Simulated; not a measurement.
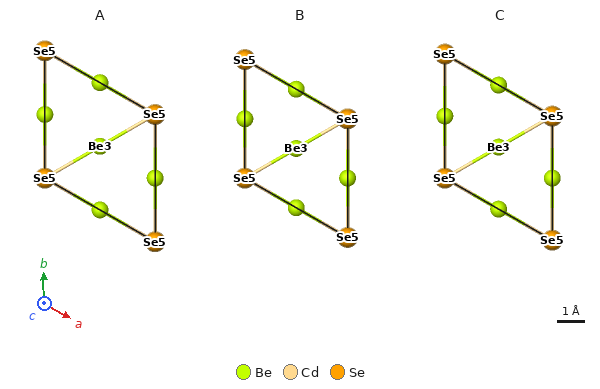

3 geometries from one relaxation of solid Be$_{3}$CdSe (a generated structure, set up in P6/mmm) (coarse preliminary run), in shuffled order. Style: ball-and-stick. Shown: the cell of the calculation, along the c axis.

All numbers below come from an electronic-structure code, DFT PBE, scalar-relativistic, plane waves, PAW. (plane-wave cutoff 420 eV; k-point mesh 6 × 6 × 4; occupations gaussian; smearing width 0.1 eV; no spin polarisation; cell and atoms relaxed; force threshold 0.04 eV/Å; at most 70 steps)

Question: Order the frames from highest to lowest energy.

Answer: B, C, A. They are steps 0, 1, 4, at +118 meV per atom, +14.5 meV per atom relative to the last. After 3 accepted moves (4 points after the start) the energy has fallen by 118 meV per atom. All forces vanish by symmetry, so only the cell relaxes. The pressure goes from 10.61 to −0.07 GPa. The SCF was repeated once at an unchanged geometry on a basis and grid sized afresh for the cell, which shifted the energy by 0.6 meV per atom at most. The atoms keep their places relative to the cell (all moves are under 0.005 Å). The volume changes by +15.3 %, with a = b 4.412 → 4.735 Å (+7.3 %), c 5.392 → 5.397 Å (+0.1 %). Among the contacts that change: Be–Cd 2.206 → 2.368 Å. The space group stays P6/mmm (No. 191).

Cost: the PBE cell relaxation behind this (5 atoms in its input) took 20 s of wall time on one thread of Intel Xeon at 2.7 GHz, with a peak memory of 0.43 GiB. Command: `dft run input.yaml --threads 1 --pin off --max-ram 2560MiB --backend cpu --events-out ev --progress --plain --runs-dir out`. The host was shared, and the program was a development build.
